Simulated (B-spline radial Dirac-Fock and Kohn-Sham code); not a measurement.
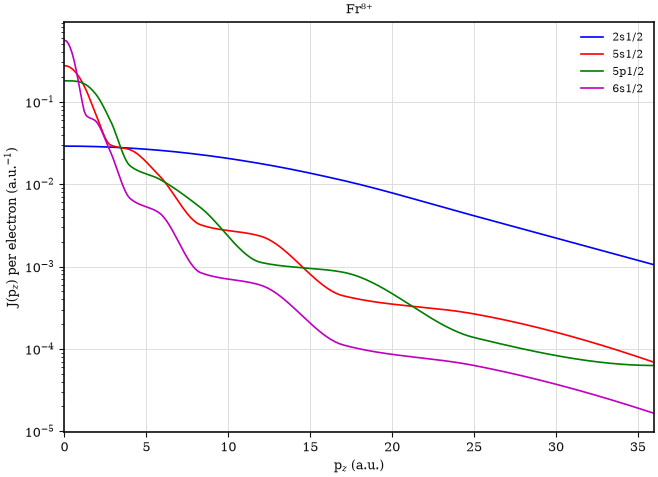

Compton profiles of the subshells 2s1/2, 5s1/2, 5p1/2 and 6s1/2, per electron. It refers to Fr⁸⁺, configuration [Xe] 4f14 5d10 6s1. Method: the impulse approximation on Dirac–Fock orbitals (average of configuration) (computed with a B-spline radial code).

**Which of them has the largest mean momentum?**

2s1/2, ⟨p⟩ = 35.7 a.u.

**Which of the subshells shown has the highest J(0), and what does that say?**

6s1/2, J(0) = 0.558 a.u.⁻¹. J(0) is half the mean of 1/p, so of those shown it has the most weight at low momentum.
